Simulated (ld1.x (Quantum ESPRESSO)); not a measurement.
# Gadolinium: generating and testing a TM potential, part 2 of 2

Do these settings give a usable potential? It is generated, then checked for transferability, scattering, ghosts and hardness.

ld1.x (Quantum ESPRESSO) 7.5; PBE, scalar-relativistic. Step numbers count through all parts.

### 3 Transferability test

Gd.test.in

```
 &input
   title='Gd', zed=64., rel=1, dft='PBE', iswitch=2,
   config='[Xe] 4f7 5d1 6s2 6p0'
 /
 &test
   file_pseudo='Gd.UPF', nconf=8,
   configts(1)='4f7 5p6 5d1 6s2 6p0',
   configts(2)='4f7 5p6 5d1 6s1 6p0',
   configts(3)='4f7 5p6 5d1 6s0 6p0',
   configts(4)='4f7 5p6 5d0 6s0 6p0',
   configts(5)='4f6 5p6 5d2 6s2 6p0',
   configts(6)='4f7 5p6 5d1 6s1 6p1',
   configts(7)='4f7 5p6 5d2 6s0 6p0',
   configts(8)='4f6 5p6 5d1 6s2 6p0'
 /
```

Launch:

```bash
$ ld1.x < Gd.test.in > Gd.test.out
```

Gd.test.out, the pseudopotential blocks:

```text
     ---------------------- Testing the pseudopotential ----------------------

     Gd
     scalar relativistic calculation

     atomic number is 64.00   valence charge is 16.00
     dft =PBE   lsd =0 sic =0 latt =0  beta=0.20 tr2=1.0E-14
     mesh =1263 r(mesh) = 101.10069 xmin = -7.00 dx = 0.01250

     n l     nl             e AE (Ry)        e PS (Ry)    De AE-PS (Ry)
     4 3     4F   1( 7.00)       -0.63921       -0.63920       -0.00001
     2 1     5P   1( 6.00)       -2.00387       -2.00389        0.00002
     3 2     5D   1( 1.00)       -0.18615       -0.18615        0.00000
     1 0     6S   1( 2.00)       -0.30324       -0.30324       -0.00000
     3 1     6P   1( 0.00)       -0.09796       -0.09881        0.00085

     eps = 1.3E-15  iter =  8

     Etot =  -22542.247590 Ry,  -11271.123795 Ha, -306702.903009 eV
     Etotps =  -200.506783 Ry,    -100.253391 Ha,   -2728.033753 eV

     Ekin =     230.771596 Ry,     115.385798 Ha,    3139.807522 eV
     Encl =    -389.128653 Ry,    -194.564327 Ha,   -5294.365039 eV
     Ehrt =     155.873154 Ry,      77.936577 Ha,    2120.762298 eV
     Ecxc =     -58.975565 Ry,     -29.487783 Ha,    -802.403444 eV
     (Ecc =     -30.499268 Ry,     -15.249634 Ha,    -414.963684 eV)
     Epseu=    -139.047314 Ry,     -69.523657 Ha,   -1891.835090 eV

     ---------------------- End of pseudopotential test ----------------------

     ---------------------- Testing the pseudopotential ----------------------

     Gd
     scalar relativistic calculation

     atomic number is 64.00   valence charge is 16.00
     dft =PBE   lsd =0 sic =0 latt =0  beta=0.20 tr2=1.0E-14
     mesh =1263 r(mesh) = 101.10069 xmin = -7.00 dx = 0.01250

     n l     nl             e AE (Ry)        e PS (Ry)    De AE-PS (Ry)
     4 3     4F   1( 7.00)       -1.10470       -1.09904       -0.00566  !
     2 1     5P   1( 6.00)       -2.46922       -2.46586       -0.00336
     3 2     5D   1( 1.00)       -0.61762       -0.61635       -0.00127
     1 0     6S   1( 1.00)       -0.68174       -0.68175        0.00001
     3 1     6P   1( 0.00)       -0.42135       -0.42267        0.00132

     eps = 7.3E-16  iter =  9

     Etot =  -22541.759205 Ry,  -11270.879602 Ha, -306696.258189 eV
     Etotps =  -200.018286 Ry,    -100.009143 Ha,   -2721.387419 eV
     dEtot_ae =       0.488385 Ry
     dEtot_ps =       0.488497 Ry,   Delta E=      -0.000111 Ry

     Ekin =     230.954427 Ry,     115.477214 Ha,    3142.295065 eV
     Encl =    -381.791055 Ry,    -190.895528 Ha,   -5194.531936 eV
     Ehrt =     148.797405 Ry,      74.398703 Ha,    2024.491831 eV
     Ecxc =     -58.689208 Ry,     -29.344604 Ha,    -798.507358 eV
     (Ecc =     -30.499268 Ry,     -15.249634 Ha,    -414.963684 eV)
     Epseu=    -139.289855 Ry,     -69.644927 Ha,   -1895.135021 eV

     ---------------------- End of pseudopotential test ----------------------

     ---------------------- Testing the pseudopotential ----------------------

     Gd
     scalar relativistic calculation

     atomic number is 64.00   valence charge is 16.00
     dft =PBE   lsd =0 sic =0 latt =0  beta=0.20 tr2=1.0E-14
     mesh =1263 r(mesh) = 101.10069 xmin = -7.00 dx = 0.01250

     n l     nl             e AE (Ry)        e PS (Ry)    De AE-PS (Ry)
     4 3     4F   1( 7.00)       -1.65115       -1.63927       -0.01188  !
     2 1     5P   1( 6.00)       -3.01217       -3.00689       -0.00528  !
     3 2     5D   1( 1.00)       -1.11556       -1.11432       -0.00125
     1 0     6S   1( 0.00)       -1.10492       -1.10702        0.00210
     3 1     6P   1( 0.00)       -0.78877       -0.79167        0.00289

     eps = 1.2E-15  iter =  9

     Etot =  -22540.869868 Ry,  -11270.434934 Ha, -306684.158152 eV
     Etotps =  -199.127988 Ry,     -99.563994 Ha,   -2709.274296 eV
     dEtot_ae =       1.377722 Ry
     dEtot_ps =       1.378795 Ry,   Delta E=      -0.001073 Ry

     Ekin =     231.264875 Ry,     115.632437 Ha,    3146.518918 eV
     Encl =    -373.151500 Ry,    -186.575750 Ha,   -5076.984800 eV
     Ehrt =     140.974051 Ry,      70.487026 Ha,    1918.049680 eV
     Ecxc =     -58.384420 Ry,     -29.192210 Ha,    -794.360495 eV
     (Ecc =     -30.499268 Ry,     -15.249634 Ha,    -414.963684 eV)
     Epseu=    -139.830994 Ry,     -69.915497 Ha,   -1902.497597 eV

     ---------------------- End of pseudopotential test ----------------------

     ---------------------- Testing the pseudopotential ----------------------

     Gd
     scalar relativistic calculation

     atomic number is 64.00   valence charge is 16.00
     dft =PBE   lsd =0 sic =0 latt =0  beta=0.20 tr2=1.0E-14
     mesh =1263 r(mesh) = 101.10069 xmin = -7.00 dx = 0.01250

     n l     nl             e AE (Ry)        e PS (Ry)    De AE-PS (Ry)
     4 3     4F   1( 7.00)       -2.47659       -2.46214       -0.01444  !
     2 1     5P   1( 6.00)       -3.81042       -3.80785       -0.00257
     3 2     5D   1( 0.00)       -1.81445       -1.81478        0.00033
     1 0     6S   1( 0.00)       -1.65594       -1.66463        0.00869  !
     3 1     6P   1( 0.00)       -1.26012       -1.26648        0.00635  !

     eps = 6.8E-15  iter =  8

     Etot =  -22539.411998 Ry,  -11269.705999 Ha, -306664.322821 eV
     Etotps =  -197.670553 Ry,     -98.835277 Ha,   -2689.444886 eV
     dEtot_ae =       2.835591 Ry
     dEtot_ps =       2.836229 Ry,   Delta E=      -0.000638 Ry

     Ekin =     230.721773 Ry,     115.360887 Ha,    3139.129646 eV
     Encl =    -359.748380 Ry,    -179.874190 Ha,   -4894.626063 eV
     Ehrt =     129.878979 Ry,      64.939489 Ha,    1767.093527 eV
     Ecxc =     -57.752961 Ry,     -28.876480 Ha,    -785.769058 eV
     (Ecc =     -30.499268 Ry,     -15.249634 Ha,    -414.963684 eV)
     Epseu=    -140.769965 Ry,     -70.384982 Ha,   -1915.272938 eV

     ---------------------- End of pseudopotential test ----------------------

     ---------------------- Testing the pseudopotential ----------------------

     Gd
     scalar relativistic calculation

     atomic number is 64.00   valence charge is 16.00
     dft =PBE   lsd =0 sic =0 latt =0  beta=0.20 tr2=1.0E-14
     mesh =1263 r(mesh) = 101.10069 xmin = -7.00 dx = 0.01250

     n l     nl             e AE (Ry)        e PS (Ry)    De AE-PS (Ry)
     4 3     4F   1( 6.00)       -1.12114       -1.18714        0.06600  !
     2 1     5P   1( 6.00)       -2.20888       -2.21759        0.00870  !
     3 2     5D   1( 2.00)       -0.26276       -0.26354        0.00078
     1 0     6S   1( 2.00)       -0.32394       -0.32008       -0.00386
     3 1     6P   1( 0.00)       -0.10117       -0.10510        0.00393

     eps = 7.0E-15  iter = 21

     Etot =  -22541.592838 Ry,  -11270.796419 Ha, -306693.994656 eV
     Etotps =  -199.824644 Ry,     -99.912322 Ha,   -2718.752784 eV
     dEtot_ae =       0.654752 Ry
     dEtot_ps =       0.682139 Ry,   Delta E=      -0.027387 Ry

     Ekin =     213.648041 Ry,     106.824021 Ha,    2906.829688 eV
     Encl =    -381.067934 Ry,    -190.533967 Ha,   -5184.693365 eV
     Ehrt =     150.833552 Ry,      75.416776 Ha,    2052.195026 eV
     Ecxc =     -57.938966 Ry,     -28.969483 Ha,    -788.299785 eV
     (Ecc =     -30.499268 Ry,     -15.249634 Ha,    -414.963684 eV)
     Epseu=    -125.299338 Ry,     -62.649669 Ha,   -1704.784348 eV

     ---------------------- End of pseudopotential test ----------------------

     ---------------------- Testing the pseudopotential ----------------------

     Gd
     scalar relativistic calculation

     atomic number is 64.00   valence charge is 16.00
     dft =PBE   lsd =0 sic =0 latt =0  beta=0.20 tr2=1.0E-14
     mesh =1263 r(mesh) = 101.10069 xmin = -7.00 dx = 0.01250

     n l     nl             e AE (Ry)        e PS (Ry)    De AE-PS (Ry)
     4 3     4F   1( 7.00)       -0.73425       -0.72639       -0.00786  !
     2 1     5P   1( 6.00)       -2.09885       -2.09454       -0.00431
     3 2     5D   1( 1.00)       -0.26098       -0.25932       -0.00165
     1 0     6S   1( 1.00)       -0.35707       -0.35664       -0.00044
     3 1     6P   1( 1.00)       -0.14071       -0.14112        0.00042

     eps = 6.5E-15  iter = 35

     Etot =  -22542.036752 Ry,  -11271.018376 Ha, -306700.034421 eV
     Etotps =  -200.296759 Ry,    -100.148379 Ha,   -2725.176232 eV
     dEtot_ae =       0.210837 Ry
     dEtot_ps =       0.210024 Ry,   Delta E=       0.000813 Ry

     Ekin =     231.102113 Ry,     115.551056 Ha,    3144.304427 eV
     Encl =    -387.761559 Ry,    -193.880779 Ha,   -5275.764773 eV
     Ehrt =     154.518509 Ry,      77.259254 Ha,    2102.331409 eV
     Ecxc =     -58.904079 Ry,     -29.452040 Ha,    -801.430828 eV
     (Ecc =     -30.499268 Ry,     -15.249634 Ha,    -414.963684 eV)
     Epseu=    -139.251742 Ry,     -69.625871 Ha,   -1894.616467 eV

     ---------------------- End of pseudopotential test ----------------------

     ---------------------- Testing the pseudopotential ----------------------

     Gd
     scalar relativistic calculation

     atomic number is 64.00   valence charge is 16.00
     dft =PBE   lsd =0 sic =0 latt =0  beta=0.20 tr2=1.0E-14
     mesh =1263 r(mesh) = 101.10069 xmin = -7.00 dx = 0.01250

     n l     nl             e AE (Ry)        e PS (Ry)    De AE-PS (Ry)
     4 3     4F   1( 7.00)       -0.95589       -0.94735       -0.00854  !
     2 1     5P   1( 6.00)       -2.32862       -2.32317       -0.00545  !
     3 2     5D   1( 2.00)       -0.52145       -0.52065       -0.00080
     1 0     6S   1( 0.00)       -0.62003       -0.62165        0.00162
     3 1     6P   1( 0.00)       -0.37833       -0.37995        0.00163

     eps = 1.3E-15  iter =  9

     Etot =  -22541.677515 Ry,  -11270.838757 Ha, -306695.146746 eV
     Etotps =  -199.934554 Ry,     -99.967277 Ha,   -2720.248180 eV
     dEtot_ae =       0.570075 Ry
     dEtot_ps =       0.572229 Ry,   Delta E=      -0.002154 Ry

     Ekin =     231.611625 Ry,     115.805813 Ha,    3151.236699 eV
     Encl =    -384.354006 Ry,    -192.177003 Ha,   -5229.402660 eV
     Ehrt =     150.952670 Ry,      75.476335 Ha,    2053.815705 eV
     Ecxc =     -58.883951 Ry,     -29.441976 Ha,    -801.156972 eV
     (Ecc =     -30.499268 Ry,     -15.249634 Ha,    -414.963684 eV)
     Epseu=    -139.260891 Ry,     -69.630446 Ha,   -1894.740953 eV

     ---------------------- End of pseudopotential test ----------------------

     ---------------------- Testing the pseudopotential ----------------------

     Gd
     scalar relativistic calculation

     atomic number is 64.00   valence charge is 16.00
     dft =PBE   lsd =0 sic =0 latt =0  beta=0.20 tr2=1.0E-14
     mesh =1263 r(mesh) = 101.10069 xmin = -7.00 dx = 0.01250

     n l     nl             e AE (Ry)        e PS (Ry)    De AE-PS (Ry)
     4 3     4F   1( 6.00)       -1.78522       -1.84306        0.05784  !
     2 1     5P   1( 6.00)       -2.85396       -2.85524        0.00128
     3 2     5D   1( 1.00)       -0.83473       -0.82891       -0.00582  !
     1 0     6S   1( 2.00)       -0.78890       -0.78022       -0.00868  !
     3 1     6P   1( 0.00)       -0.48817       -0.49224        0.00407

     eps = 5.6E-15  iter = 13

     Etot =  -22541.054729 Ry,  -11270.527365 Ha, -306686.673314 eV
     Etotps =  -199.288504 Ry,     -99.644252 Ha,   -2711.458225 eV
     dEtot_ae =       1.192861 Ry
     dEtot_ps =       1.218279 Ry,   Delta E=      -0.025418 Ry

     Ekin =     212.709898 Ry,     106.354949 Ha,    2894.065599 eV
     Encl =    -370.461898 Ry,    -185.230949 Ha,   -5040.390898 eV
     Ehrt =     141.150902 Ry,      70.575451 Ha,    1920.455855 eV
     Ecxc =     -57.399420 Ry,     -28.699710 Ha,    -780.958899 eV
     (Ecc =     -30.499268 Ry,     -15.249634 Ha,    -414.963684 eV)
     Epseu=    -125.287985 Ry,     -62.643993 Ha,   -1704.629882 eV

     ---------------------- End of pseudopotential test ----------------------
```

Energies count from the reference configuration 4f7 5p6 5d1 6s2 6p0; the error is all-electron less pseudo.

```tsv
valence configuration	charge	ΔE all-electron (eV)	error AE − PS (meV)
4f7 5p6 5d1 6s1 6p0	+1	6.645	-1.5
4f7 5p6 5d1 6s0 6p0	+2	18.745	-15
4f7 5p6 5d0 6s0 6p0	+3	38.580	-8.7
4f6 5p6 5d2 6s2 6p0	0	8.908	-373
4f7 5p6 5d1 6s1 6p1	0	2.869	+11
4f7 5p6 5d2 6s0 6p0	+1	7.756	-29
4f6 5p6 5d1 6s2 6p0	+1	16.230	-346
```

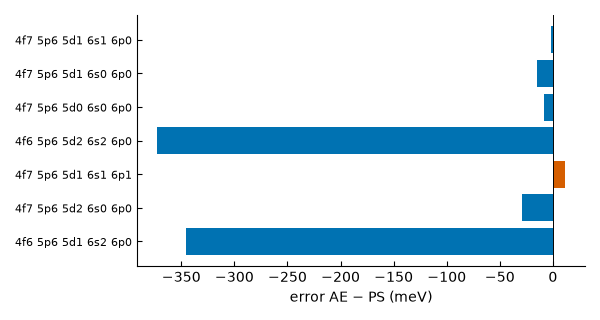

Error of the potential in each test configuration.

### 4 Logarithmic derivatives

Taken from the files of the generation run. The phase is arctan(r·u′/u) with u = r·R, unwrapped, with energies in Ry. A pole is an energy at which the radial function vanishes at the test radius. The pseudo phase is shifted by a multiple of π to meet the all-electron one at the reference energy. Levels narrower than the energy grid can be missing from the poles. The last column is the largest difference on the grid between −1 and +1 Ry.

| channel | radius (bohr) | reference (Ry) | poles AE | poles PS | window around the reference with phases within 0.05 rad (Ry) | largest difference near zero (rad) |
| --- | --- | --- | --- | --- | --- | --- |
| s | 3.03 | -0.30 | -3.62, 2.09 | 1.24, 3.94 | -3.4 to 0.3 | 0.073 |
| p | 3.03 | -2.00 | -1.89, 3.34 | -1.89, 3.18 | below 0.6 | 0.069 |
| d | 3.03 | -0.19 | 0.46 | 0.45 | below 2.2 | 0.001 |
| f | 3.03 | -0.64 | -0.62, 3.13 | -0.62, 3.27 | below 1.2 | 0.010 |

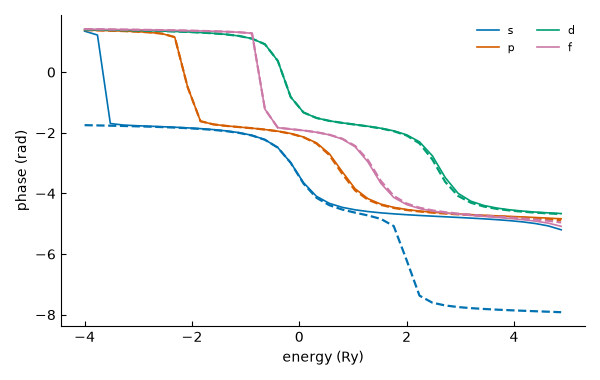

All-electron (solid) and pseudo (dashed) phases against energy.

### 5 Plane-wave convergence, by spherical Bessel functions

A separate test, outside the generator: the pseudo-atom's Hamiltonian at the reference potential is diagonalised in spherical Bessel functions j_l(qr) that vanish at 20 bohr, with q² up to the cutoff.

All-electron valence levels (Ry): 6s -0.3032, 5p -2.0039, 6p -0.0980, 5d -0.1862, 4f -0.6392. The lowest levels of each channel (Ry) by cutoff; the last column sums, over occupied levels, occupation times the distance from the level at 400 Ry. A positive value at high cutoff is not a bound level.

```csv
cutoff (Ry),s #1,s #2,p #1,p #2,d #1,f #1,Σ f·Δε (mRy)
8,-3.5292,-0.2987,-1.8723,-0.0888,-0.1347,0.0957,5994.4
15,-4.5523,-0.3023,-1.9302,-0.0955,-0.1828,0.0957,5591.4
25,-4.6703,-0.3030,-1.9749,-0.0972,-0.1861,0.0957,5317.9
40,-4.6781,-0.3032,-2.0009,-0.0986,-0.1862,0.0957,5161.8
55,-4.6796,-0.3032,-2.0016,-0.0986,-0.1862,0.0957,5157.4
90,-4.6798,-0.3032,-2.0038,-0.0988,-0.1862,0.0956,5144.1
120,-4.6798,-0.3032,-2.0039,-0.0988,-0.1862,0.0954,5141.9
180,-4.6798,-0.3032,-2.0039,-0.0988,-0.1862,-0.5665,508.5
260,-4.6798,-0.3032,-2.0039,-0.0988,-0.1862,-0.6387,3.4
400,-4.6798,-0.3032,-2.0039,-0.0988,-0.1862,-0.6391,0.0
```

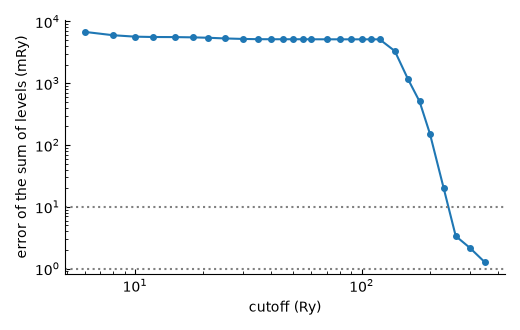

Occupation-weighted error of the valence levels against the cutoff; the dotted lines mark 10 and 1 mRy.

The sum stays within 10 mRy from 260 Ry and within 1 mRy only somewhere over 300 Ry. The sum leaves out empty levels, which can need more. Ghost test: ghost state, bound below the all-electron valence or empty levels of the same l: s at -63.7 eV.

### 6 Summary of results

What follows sums up all 2 parts.

```
                                                quantity                              value
               cutoffs for 10 and 1 mRy, occupied levels             260 Ry and over 300 Ry
                                            bound ghosts                     s at -63.67 eV
                            largest test error (AE − PS)  -373 meV, for 4f6 5p6 5d2 6s2 6p0
largest phase difference near zero energy, channels read                          0.073 rad
```

**Reading.** A bound ghost (s) makes it unfit for use: electrons can fall into a state that the atom doesn't have. By total energies transferability is poor: the largest error is 373 meV on 8.9 eV, for 4f6 5p6 5d2 6s2 6p0. By its cutoff, 260 Ry for the looser tolerance, it is very hard. The tighter tolerance needs over 300 Ry, and converged work needs a cutoff nearer that. The slowest occupied level is 4f: taken alone it needs 260 Ry to come within 1 mRy, against 70 Ry for 5p. Of the channels read, s scatters worst near zero energy, by up to 0.07 rad. All of this concerns the isolated atom, not yet a solid.

Timing: the run behind this took 4.5 s (wall time) on one thread (processor not recorded).
